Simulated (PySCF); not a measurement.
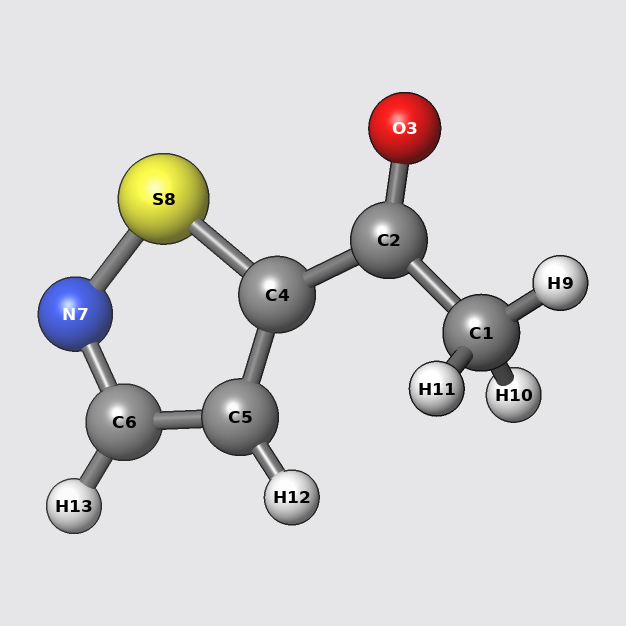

The geometry was computed by an optimisation with GFN2-xTB. No frequency run is at hand to confirm it as a minimum. Method: B3LYP/pcJ-1 indirect spin-spin coupling, non-relativistic, gas phase (PySCF 2.14.0). Isotopes: 13C, 1H, 15N, 17O, 33S.

Give the spin–spin coupling constants of these pairs, with the number of bonds between them: C6/N7, N7/S8, C5/N7, N7/H13, C2/N7, N7/H12.

```tsv
pair	bonds apart	J (Hz)
C6, N7	1	1.7
N7, S8	1	28.3
C5, N7	2	3.2
N7, H13	2	−15.8
C2, N7	3	0.6
N7, H12	3	−2.2
```

Timing: the B3LYP/pcJ-1 indirect spin-spin coupling run behind this (13 atoms in its input) took 1.7 min of wall time on one thread of Arm Neoverse N1, with a peak memory of 1.1 GiB. The host was shared with other jobs.
